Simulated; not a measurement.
## Electronic structure of BrClHSi2 (SMILES Cl/[SiH]=[Si]/Br) (doublet) in real space

```yaml
atoms:
  - { symbol: Br, position_ang: [-0.3904, 1.6289, 3.7141] }
  - { symbol: Cl, position_ang: [1.2839, -2.7243, 1.0683] }
  - { symbol: Si, position_ang: [0.7060, -0.8826, 1.8372] }
  - { symbol: Si, position_ang: [-0.1371, -0.6620, 4.0043] }
  - { symbol: H, position_ang: [0.9433, 0.1334, 0.7718] }
```

Geometry: B3LYP/6-31G*.

These are results of isolated molecule in a Gaussian basis; Kohn-Sham density functional theory, functional PBE0, not measurements.

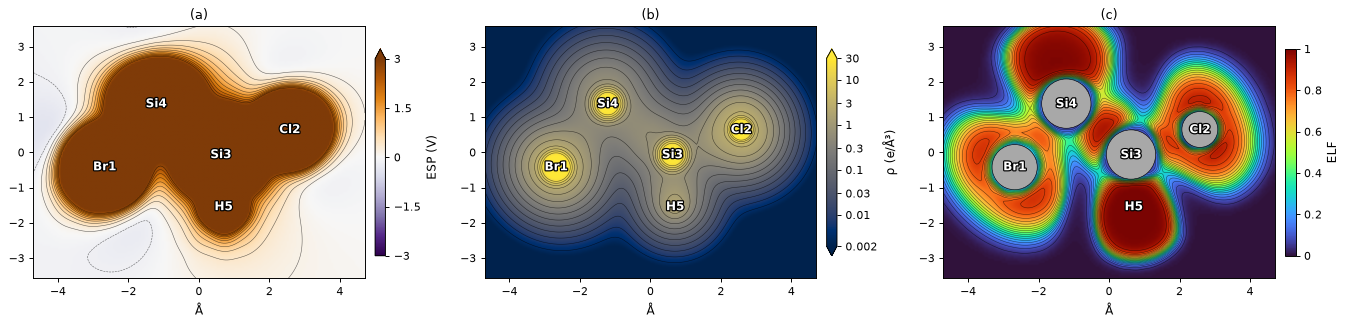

Figure 1. (a) electrostatic potential; (b) total electron density; (c) electron localisation function on the molecular plane. Grey discs cover the atomic cores in the ELF map.

> Read the bonding off the picture.

Atoms in the plane: Br, Cl, Si and H.
Si–Cl (2.08 Å): ρ at the midpoint is about 0.86 e/Å³; the ELF peaks at about 0.85 between the atoms: a polar covalent bond.
Si–Br (2.32 Å): ρ is about 0.64 e/Å³ halfway, with its minimum of 0.51 e/Å³ about 0.8 Å from Si; the ELF peaks at about 0.80 between the atoms: a polar covalent bond.
Si–Si (2.34 Å): the density is about 0.59 e/Å³ at the midpoint; the ELF peaks at about 0.95 between the atoms: a shared electron pair.
Si–H (1.49 Å): ρ at the midpoint is about 0.82 e/Å³; the ELF climbs to about 1 towards the hydrogen, as it does in any bond to H.
The ELF also peaks beside Br1, Cl2 and Si4, away from the bonds: non-bonding electrons, paired or unpaired.
In this plane, outside the dense part of the molecule, the potential is most negative (−0.4 V) near Br1.

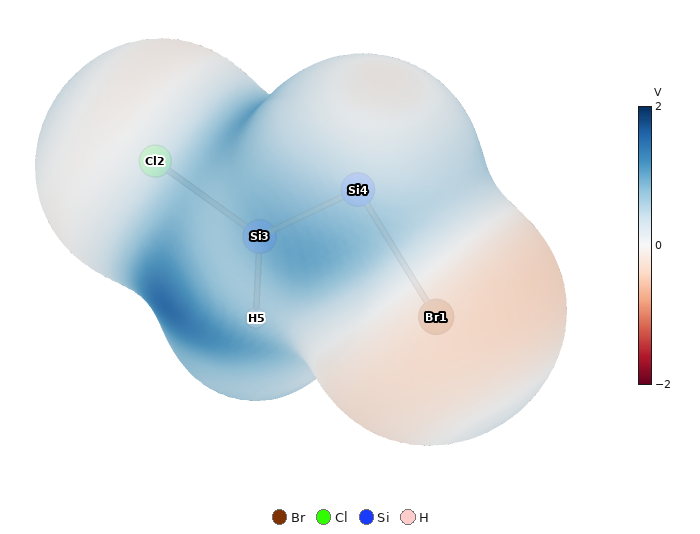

Figure 2. The molecular electrostatic potential painted on the density surface at 0.002 e/bohr³, seen at a tilt; red is negative and blue positive.

> Where is the surface potential most negative and most positive?

The most negative region (about −0.4 V) lies over Br1, the most positive (about +1.5 V) over Si3. Br1 shows a σ-hole: about +0.2 V at the tip opposite its bond, against about −0.2 V on its flanks. Cl2 shows a σ-hole: about +0.4 V at the tip opposite its bond, against about 0.0 V on its flanks.

> How polar is the molecule by this calculation?

Its dipole moment is 0.86 D.

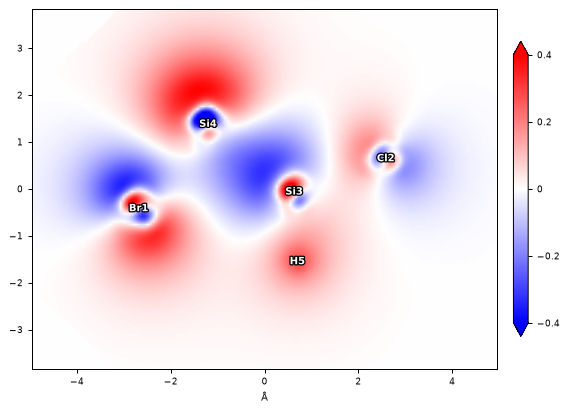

Figure 3. One frontier orbital on the molecular plane (values in Å⁻³ᐟ²; the overall sign is arbitrary).

> Which orbital is it: HOMO (β) or LUMO (β)?

The HOMO (β), at −7.02 eV. By Hirshfeld shares it lies mainly on Si4 (about 50 %), Br1 (about 25 %) and Si3 (about 20 %); it is symmetric in the molecular plane (an in-plane orbital: σ, lone-pair or in-plane π type).

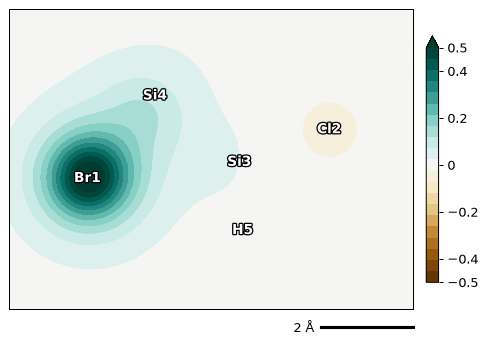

Figure 4. The HOMO−1 (β) on a plane 0.8 Å above the molecular plane (values in Å⁻³ᐟ²; the overall sign is arbitrary).

> Where does this orbital lie, and at what energy?

It lies mainly on Br1 (about 85 %); it changes sign across the molecular plane (π type). Its energy is −8.87 eV.

Cost: the run behind this (5 atoms in its input) needed 9.3 s (wall time) on 2 threads of Intel Xeon 6975P-C (Granite Rapids). The command was `dft run input.yaml --threads 2 --pin off --max-ram 4350MiB --events-out events.jsonl --progress --plain --runs-dir runs`. The host was shared, so the time is rough. The program was a development build.
